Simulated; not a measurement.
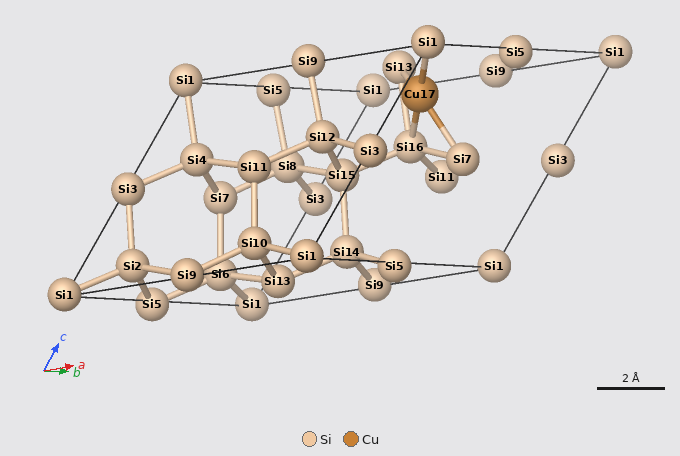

The structure as given in the input (ball-and-stick view of the cell of the calculation, seen at an oblique angle; atoms are numbered from 1 in the order of the input). An atom can appear more than once, as a periodic image. Near neighbours in the periodic cell (some may lie outside the picture): Si has 1 Cu at 2.35 Å and 4 Si at 2.32 to 2.44 Å; Si has 4 Si at 2.32 to 2.35 Å; Cu has 6 Si at 2.35 Å.

# Nudged elastic band of CuSi16 (charge +1) (part 1 of 2)

CuSi16 (defect cell, 17 atoms in the cell, total charge +1), computed with DFT PBEsol, scalar-relativistic, plane waves, PAW, PAW set soft_1, no spin polarisation.

One setting was made poor on purpose. It belongs to a series of runs on one base structure; here: band between the two ends. Figures and captions count atoms from 1; the log counts them from 0 in places.

### The input
```yaml
crystal:
  lattice:
    - [0.0, 5.43, 5.43]
    - [5.43, 0.0, 5.43]
    - [5.43, 5.43, 0.0]
  atoms:
    - { symbol: Si, position: [0.00666859, -0.01699719, 0.00686365] }
    - { symbol: Si, position: [0.12610981, 0.11483413, 0.12627943] }
    - { symbol: Si, position: [0.01015084, -0.0004958, 0.49892473] }
    - { symbol: Si, position: [0.14183889, 0.11902128, 0.61836965] }
    - { symbol: Si, position: [-0.01260335, 0.48813375, -0.01244889] }
    - { symbol: Si, position: [0.11136798, 0.61218548, 0.11156661] }
    - { symbol: Si, position: [0.00662911, 0.50754414, 0.48237346] }
    - { symbol: Si, position: [0.12612841, 0.62685739, 0.61424962] }
    - { symbol: Si, position: [0.49875594, -0.00050025, 0.01032831] }
    - { symbol: Si, position: [0.61817156, 0.11903295, 0.1420316] }
    - { symbol: Si, position: [0.5128887, 0.01380021, 0.51308026] }
    - { symbol: Si, position: [0.63692518, 0.13765867, 0.63710135] }
    - { symbol: Si, position: [0.48217409, 0.50755152, 0.00683187] }
    - { symbol: Si, position: [0.61409446, 0.62685406, 0.12629468] }
    - { symbol: Si, position: [0.49877085, 0.51089346, 0.49893516] }
    - { symbol: Si, position: [0.61814686, 0.64274534, 0.61835643] }
    - { symbol: Cu, position: [0.81359347, 0.31445336, 0.81378858] }
total_charge: 1
basis:
  ecutwfc: 420.0
kpoints:
  mp_grid: { grid: [2, 2, 2] }
hamiltonian:
  xc: pbesol
  pseudopotentials: { kind: paw, paw: { folder: soft_1 } }
scf:
  occupations: { method: gaussian, width: 0.02 }
  lower_state_search: "off"
  max_iter: 84
neb:
  images: 3
  f_tol: 0.2
  max_iterations: 46
  order_check: false
  final_atoms:
    - { symbol: Si, position: [-0.01193258, 0.03690879, -0.01256402] }
    - { symbol: Si, position: [0.12674776, 0.13283204, 0.12612671] }
    - { symbol: Si, position: [0.01083767, -0.00852549, 0.4987647] }
    - { symbol: Si, position: [0.12674656, 0.13282574, 0.61414104] }
    - { symbol: Si, position: [0.00741535, 0.50351954, 0.00664148] }
    - { symbol: Si, position: [0.11210948, 0.66487849, 0.11141218] }
    - { symbol: Si, position: [0.00742125, 0.50351122, 0.48223567] }
    - { symbol: Si, position: [0.14268241, 0.62081894, 0.61815176] }
    - { symbol: Si, position: [0.49938992, -0.00850528, 0.01020176] }
    - { symbol: Si, position: [0.61477426, 0.13284287, 0.12611038] }
    - { symbol: Si, position: [0.49938752, -0.00851033, 0.49875181] }
    - { symbol: Si, position: [0.63759776, 0.08829288, 0.63697094] }
    - { symbol: Si, position: [0.4829389, 0.50352939, 0.00667046] }
    - { symbol: Si, position: [0.61888962, 0.62084014, 0.14191534] }
    - { symbol: Si, position: [0.5137139, 0.46021991, 0.51293994] }
    - { symbol: Si, position: [0.61890099, 0.62083314, 0.61816453] }
    - { symbol: Cu, position: [0.81412589, 0.55887798, 0.81340632] }
```

Run on 1 thread of Arm Neoverse V2, 24 GiB of memory available, shared host.

Launched with:
```bash
dft run input.yaml --threads 1 --pin off --max-ram 3072MiB --backend cpu --events-out ev --progress --plain --runs-dir out
```

### Log
```
Warning: neb: disabling space-group detection — the band's intermediate images generally break the endpoint symmetry, so no spatial operation reduces the k-mesh or symmetrises the density, except that a semilocal band can use its path's symmetry ahead of convergence; time reversal is kept, so that k and −k are solved as one point where they differ and the mesh holds both, and exact exchange and, on two spinor components, a DFT+U term hold to it where the run has them: on two components no moment then forms, and a state that bears one, which a typed moment (crystal.atoms[].spin; refused beside efield: under a hybrid functional) reaches, can lie lower, under hf by electronvolts; crystal.symmetry.detect: false (a key that needs symmetry detection or time reversal refuses this as the deck is read) with time_reversal: false beside it drops time reversal too
Warning: [file] the record states the generating functional pbe (its physics header spells it `PBE`), which answers neither for hamiltonian.xc's functional nor for the pbesol family's — results may be inconsistent (PPs are generated against a specific XC)
Warning: [file] the record states the generating functional pbe (its physics header spells it `PBE`), which answers neither for hamiltonian.xc's functional nor for the pbesol family's — results may be inconsistent (PPs are generated against a specific XC)
Engine: dft, aarch64-unknown-linux-gnu
Pseudopotentials: kind: paw
Pseudopotential: Si, paw, valence charge 4, recommended cutoff 420 eV (normal), [file]
Pseudopotential: Cu, paw, valence charge 19, recommended cutoff 420 eV (normal), [file]
Functional definition: PBEsol
  exchange = pbesol_x
  correlation = pbesol_c
NEB image 0
Crystal: 17 atoms, lattice volume = 320.206 Å³
Basis set: ecut = 420 eV, 6231 PW (Γ), exchange–correlation on 108×108×108 points (8 copies of the dense FFT grid, shifted against one another)
Bands: 58, of which v1, the nominal top of the filled ones, is band 41 counted from 1 (40 counted from 0)
Symmetry: 1 space group operations
k-points: 8
Non-local potential: Si, projectors of the file, l = 0: 2, l = 1: 2, l = 2: 1
Non-local potential: Cu, projectors of the file, l = 0: 3, l = 1: 2, l = 2: 3, l = 3: 1
PAW form: soft (Blöchl's): semilocal exchange-correlation on the pseudo side does not see the compensation charge
PAW frozen core: Si, regenerated for the run's functional, and the local potential with it (the file was generated under x = pbe(κ = 0.804, μ = 0.2195149727645171), c = pbe(β = 0.06672455060314922))
PAW frozen core: Cu, regenerated for the run's functional, and the local potential with it (the file was generated under x = pbe(κ = 0.804, μ = 0.2195149727645171), c = pbe(β = 0.06672455060314922))
PAW one-centre angular grid: Si, 110 points (default); XC on 64 Gauss nodes
PAW one-centre angular grid: Cu, 590 points (default); XC on 64 Gauss nodes
Initial density: superposition of atomic densities (chi_scale 0.1, normalization cell)
Initial wavefunctions: pseudopotential atomic-orbital guess
Functional: x = pbesol(κ = 0.804, μ = 0.12345679012345678), c = pbesol(β = 0.046)
SCF iter   1: F=—  HF=-16539.371182 eV  |F-HF|=—  |Δ(HF+E_count)|=         —  Δρ=4.96e-2  dr2=8.45e0  ethr=3.10e-3  ⟨swp⟩=8.4  Hψ=2455  notcnv=0  defer=27
preconditioner: auto → Kerker (q_TF=auto, 2.174 Å⁻¹)  [metal: Δε(μ)=0.001 eV  Ē_g=8.075 eV  σ=0.020 eV  W_gap=0.02  n_scr=58 (ndim 8)  ℏωp=17.9 eV  f_vac=0.000  D(μ)=14.82/eV (n_scr^D=136)]
SCF iter   2: F=—  HF=-16538.074029 eV  |F-HF|=—  |Δ(HF+E_count)|=    1.30e0  Δρ=3.25e-2  dr2=3.43e0  ethr=3.10e-3  ⟨swp⟩=2.9  Hψ=788  notcnv=0  defer=69
preconditioner: auto → Resta (q_TF=auto, 2.174 Å⁻¹)  ε∞=6.1  [insulator: Δε(μ)=0.046 eV  Ē_g=7.872 eV  σ=0.020 eV  W_gap=0.89  n_scr=58 (ndim 8)  ℏωp=17.9 eV  f_vac=0.000  D(μ)=5.11/eV (n_scr^D=26)  ε∞_Penn≈6.1]
SCF iter   3: F=—  HF=-16537.562962 eV  |F-HF|=—  |Δ(HF+E_count)|=   5.11e-1  Δρ=2.44e-2  dr2=1.20e0  ethr=3.10e-3  ⟨swp⟩=2.9  Hψ=944  notcnv=0  defer=70
SCF iter   4: F=—  HF=-16537.185404 eV  |F-HF|=—  |Δ(HF+E_count)|=   3.78e-1  Δρ=5.68e-3  dr2=8.66e-2  ethr=1.46e-3  ⟨swp⟩=2.4  Hψ=808  notcnv=0  defer=70
SCF iter   5: F=—  HF=-16537.183927 eV  |F-HF|=—  |Δ(HF+E_count)|=   1.48e-3  Δρ=9.28e-4  dr2=3.84e-3  ethr=1.06e-4  ⟨swp⟩=2.4  Hψ=694  notcnv=0  defer=70
SCF iter   6: F=—  HF=-16537.185904 eV  |F-HF|=—  |Δ(HF+E_count)|=   1.98e-3  Δρ=3.39e-4  dr2=3.44e-4  ethr=4.68e-6  ⟨swp⟩=2.2  Hψ=647  notcnv=0  defer=70
SCF iter   7: F=—  HF=-16537.186107 eV  |F-HF|=—  |Δ(HF+E_count)|=   2.03e-4  Δρ=5.19e-5  dr2=7.50e-6  ethr=4.20e-7  ⟨swp⟩=2.4  Hψ=732  notcnv=0  defer=70
SCF iter   8: F=—  HF=-16537.186074 eV  |F-HF|=—  |Δ(HF+E_count)|=   3.32e-5  Δρ=1.01e-5  dr2=2.96e-7  ethr=9.14e-9  ⟨swp⟩=2.0  Hψ=722  notcnv=0  defer=70
SCF iter   9: F=-16537.186074 eV  HF=-16537.186074 eV  |F-HF|=7.49e-10  |Δ(HF+E_count)|=   1.92e-7  Δρ=2.12e-6  dr2=1.71e-8  ethr=1.22e-10  ⟨swp⟩=5.0  Hψ=1616  notcnv=0
SCF 1 converged in 9 iterations: F = -16537.186074 eV  dr2 = 1.71e-8
  greatest PAW one-centre occupation: 1.000 electrons in one spin orbital (limit 2), on the Cu atom at site 16 (counted from 0), in its partial waves of l = 0
NSCF: frozen V_eff on 8 k-points
NEB image 4
SCF iter   1: F=—  HF=-16539.371099 eV  |F-HF|=—  |Δ(HF+E_count)|=         —  Δρ=4.96e-2  dr2=8.45e0  ethr=3.10e-3  ⟨swp⟩=8.8  Hψ=2513  notcnv=0  defer=22
preconditioner: auto → Resta (q_TF=auto, 2.174 Å⁻¹)  ε∞=5.9  [insulator: Δε(μ)=0.154 eV  Ē_g=8.072 eV  σ=0.020 eV  W_gap=0.50  n_scr=58 (ndim 8)  ℏωp=17.9 eV  f_vac=0.000  D(μ)=14.85/eV (n_scr^D=136)  ε∞_Penn≈5.9]
SCF iter   2: F=—  HF=-16537.922847 eV  |F-HF|=—  |Δ(HF+E_count)|=    1.45e0  Δρ=3.42e-2  dr2=3.16e0  ethr=3.10e-3  ⟨swp⟩=3.0  Hψ=807  notcnv=0  defer=70
SCF iter   3: F=—  HF=-16537.402637 eV  |F-HF|=—  |Δ(HF+E_count)|=   5.20e-1  Δρ=1.73e-2  dr2=7.40e-1  ethr=3.10e-3  ⟨swp⟩=2.4  Hψ=933  notcnv=0  defer=70
SCF iter   4: F=—  HF=-16537.197340 eV  |F-HF|=—  |Δ(HF+E_count)|=   2.05e-1  Δρ=7.62e-3  dr2=1.41e-1  ethr=9.03e-4  ⟨swp⟩=2.6  Hψ=828  notcnv=0  defer=70
SCF iter   5: F=—  HF=-16537.184200 eV  |F-HF|=—  |Δ(HF+E_count)|=   1.31e-2  Δρ=1.07e-3  dr2=4.15e-3  ethr=1.72e-4  ⟨swp⟩=2.0  Hψ=741  notcnv=0  defer=70
SCF iter   6: F=—  HF=-16537.185899 eV  |F-HF|=—  |Δ(HF+E_count)|=   1.70e-3  Δρ=2.59e-4  dr2=3.07e-4  ethr=5.06e-6  ⟨swp⟩=2.0  Hψ=676  notcnv=0  defer=70
SCF iter   7: F=—  HF=-16537.186123 eV  |F-HF|=—  |Δ(HF+E_count)|=   2.23e-4  Δρ=5.35e-5  dr2=7.38e-6  ethr=3.74e-7  ⟨swp⟩=2.1  Hψ=687  notcnv=0  defer=70
SCF iter   8: F=—  HF=-16537.186086 eV  |F-HF|=—  |Δ(HF+E_count)|=   3.67e-5  Δρ=1.40e-5  dr2=5.87e-7  ethr=9.00e-9  ⟨swp⟩=2.0  Hψ=722  notcnv=0  defer=70
SCF iter   9: F=-16537.186086 eV  HF=-16537.186086 eV  |F-HF|=4.71e-9  |Δ(HF+E_count)|=   1.31e-7  Δρ=3.42e-6  dr2=3.54e-8  ethr=1.22e-10  ⟨swp⟩=5.0  Hψ=1470  notcnv=0
SCF 2 converged in 9 iterations: F = -16537.186086 eV  dr2 = 3.54e-8
NSCF: frozen V_eff on 8 k-points
NEB end point (image 0): max|allowed force component| = 2.063e-3 eV/Å (the criterion of neb.relax_end_points is 4.000e-2)
NEB end point (image 4): max|allowed force component| = 1.674e-3 eV/Å (the criterion of neb.relax_end_points is 4.000e-2)
NEB image 1
SCF iter   1: F=—  HF=-16539.218239 eV  |F-HF|=—  |Δ(HF+E_count)|=         —  Δρ=5.00e-2  dr2=8.66e0  ethr=3.10e-3  ⟨swp⟩=8.6  Hψ=2494  notcnv=0  defer=34
preconditioner: auto → Resta (q_TF=auto, 2.174 Å⁻¹)  ε∞=5.8  [insulator: Δε(μ)=0.082 eV  Ē_g=8.116 eV  σ=0.020 eV  W_gap=1.00  n_scr=58 (ndim 8)  ℏωp=17.9 eV  f_vac=0.000  D(μ)=0.21/eV (n_scr^D=0)  ε∞_Penn≈5.8]
SCF iter   2: F=—  HF=-16537.674988 eV  |F-HF|=—  |Δ(HF+E_count)|=    1.54e0  Δρ=3.37e-2  dr2=3.21e0  ethr=3.10e-3  ⟨swp⟩=3.2  Hψ=866  notcnv=0  defer=70
[...]
NEB image 2
preconditioner: auto → Resta (q_TF=auto, 2.174 Å⁻¹)  ε∞=5.8  [insulator: Δε(μ)=0.109 eV  Ē_g=8.136 eV  σ=0.020 eV  W_gap=1.00  n_scr=58 (ndim 8)  ℏωp=17.9 eV  f_vac=0.000  D(μ)=0.01/eV (n_scr^D=0)  ε∞_Penn≈5.8]
NEB image 3
NEB iter   1: max|band force component| = 3.301e0 eV/Å  barrier→ = 0.6125 eV  barrier← = 0.6125 eV  Δτ_max = 0.1009 Å  (45 SCF iters)
NEB image 1
Initial density: handed on by an earlier stage of this run
Initial wavefunctions: those handed on with the density
preconditioner: auto → Resta (q_TF=auto, 2.174 Å⁻¹)  ε∞=6.2  [insulator: Δε(μ)=0.133 eV  Ē_g=7.805 eV  σ=0.020 eV  W_gap=1.00  n_scr=58 (ndim 8)  ℏωp=17.9 eV  f_vac=0.000  D(μ)=0.00/eV (n_scr^D=0)  ε∞_Penn≈6.2]
NEB image 2
preconditioner: auto → Resta (q_TF=auto, 2.174 Å⁻¹)  ε∞=6.2  [insulator: Δε(μ)=0.193 eV  Ē_g=7.812 eV  σ=0.020 eV  W_gap=1.00  n_scr=58 (ndim 8)  ℏωp=17.9 eV  f_vac=0.000  D(μ)=0.00/eV (n_scr^D=0)  ε∞_Penn≈6.2]
NEB image 3
NEB iter   2: max|band force component| = 1.902e0 eV/Å  barrier→ = 0.2636 eV  barrier← = 0.2636 eV  Δτ_max = 0.1527 Å  (24 SCF iters)
NEB image 1
preconditioner: auto → Resta (q_TF=auto, 2.174 Å⁻¹)  ε∞=6.2  [insulator: Δε(μ)=0.188 eV  Ē_g=7.793 eV  σ=0.020 eV  W_gap=1.00  n_scr=58 (ndim 8)  ℏωp=17.9 eV  f_vac=0.000  D(μ)=0.00/eV (n_scr^D=0)  ε∞_Penn≈6.2]
NEB image 2
preconditioner: auto → Resta (q_TF=auto, 2.174 Å⁻¹)  ε∞=6.2  [insulator: Δε(μ)=0.191 eV  Ē_g=7.791 eV  σ=0.020 eV  W_gap=1.00  n_scr=58 (ndim 8)  ℏωp=17.9 eV  f_vac=0.000  D(μ)=0.00/eV (n_scr^D=0)  ε∞_Penn≈6.2]
NEB image 3
NEB iter   3: max|band force component| = 6.023e-1 eV/Å  barrier→ = 0.0580 eV  barrier← = 0.0581 eV  Δτ_max = 0.0687 Å  (22 SCF iters)
NEB image 1
preconditioner: auto → Resta (q_TF=auto, 2.174 Å⁻¹)  ε∞=6.3  [insulator: Δε(μ)=0.154 eV  Ē_g=7.772 eV  σ=0.020 eV  W_gap=1.00  n_scr=58 (ndim 8)  ℏωp=17.9 eV  f_vac=0.000  D(μ)=0.00/eV (n_scr^D=0)  ε∞_Penn≈6.3]
NEB image 2
preconditioner: auto → Resta (q_TF=auto, 2.174 Å⁻¹)  ε∞=6.3  [insulator: Δε(μ)=0.148 eV  Ē_g=7.760 eV  σ=0.020 eV  W_gap=1.00  n_scr=58 (ndim 8)  ℏωp=17.9 eV  f_vac=0.000  D(μ)=0.00/eV (n_scr^D=0)  ε∞_Penn≈6.3]
NEB image 3
NEB image 1
NSCF: frozen V_eff on 8 k-points
NEB image 3
NSCF: frozen V_eff on 8 k-points
NEB image 2
NSCF: frozen V_eff on 8 k-points
the band table was solved once a step of the walk had ended and its energy, with any forces and stress, was formed, with the checks that follow a solve (2532 applications of the Hamiltonian). They found nothing against the state; the energy, forces and stress were not computed again (output.eigenvalues in the input reference)
NEB iter   4: max|band force component| = 1.917e-1 eV/Å  barrier→ = 0.0204 eV  barrier← = 0.0204 eV  CI = image 2  Δτ_max = 0.0000 Å  (19 SCF iters)
```

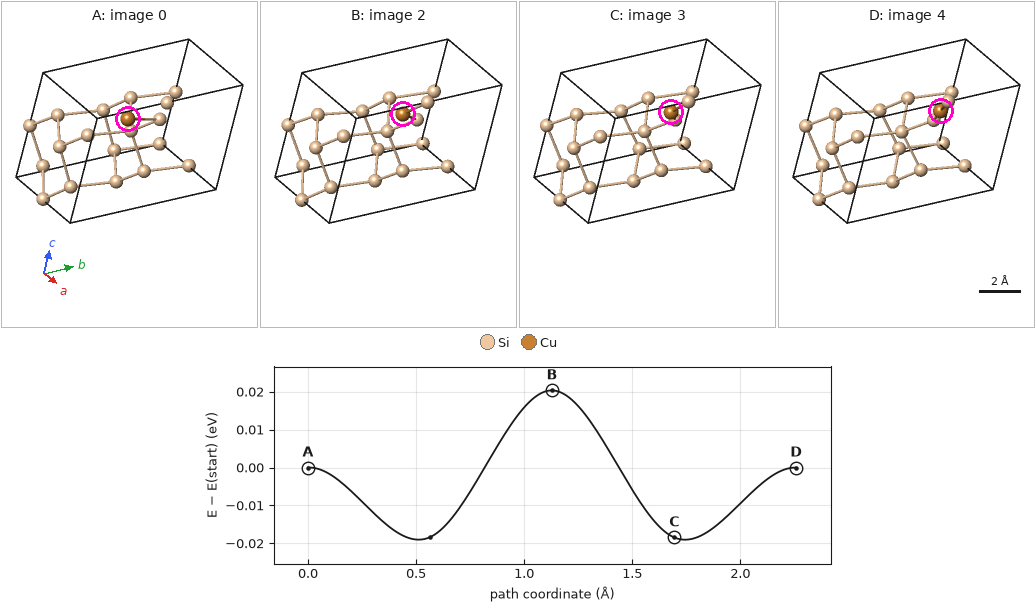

Images of the last band (counted from 0; ball-and-stick, reduced simulation cell, seen slightly off an axis), with the moving atom and its periodic copies ringed, above the energy along the path; the line is a cubic interpolation that uses the forces. The highest image is number 2, 0.020 eV above the start and 0.020 eV above the end (the climbing image); start and end have the same energy. The path is 2.26 Å long, and Cu17 moves most (1.88 Å). The band converged in 4 iterations.

```
Free energy (F): -16537.165710 eV
Harris-Foulkes:  -16537.165710 eV  (|F-HF|=1.05e-8)
Internal energy: -16537.165710 eV  (E = F + TS)
E sigma→0 (E₀):  -16537.165710 eV
Fermi energy:    7.059831 eV
--- Per-component energies (eV) ---
  E_band       = -451.210403
  E_kinetic    = 908.273002
  E_local      = -8313.446556  (includes V_loc(G=0)·N_el)
  E_nonlocal   = 1255.675124
  E_hartree    = 3654.786306
  E_xc         = -955.461574
  E_vxc        = -844.014034  (∫ρ·V_xc dr)
  E_paw        = -9744.008777  (= ΣΔE_a)
  E_vpaw       = -767.270908  (= ΣTr[D̂ρ^β])
  E_aug_tail   = 0.001558  (compensation charges beyond the density's cutoff)
  E_ewald      = -3343.695968
  E_core_change = 0.711174  (= ΣΔE_core)
  E_smearing   = -0.000000  (= −TS)
  E_closure    = -0.000000  (closes the sum)
  E_deformation_potential = 13.381798  (in the stress; not in F)
  Σ components = -16537.165710   (vs F -16537.165710, Δ=0.00e0)
```

Time and hardware: the PBEsol path search behind this (17 atoms in its input) took 2 min of wall time on one thread of Arm Neoverse V2. The machine was shared, so the time is rough. The program was a development build.
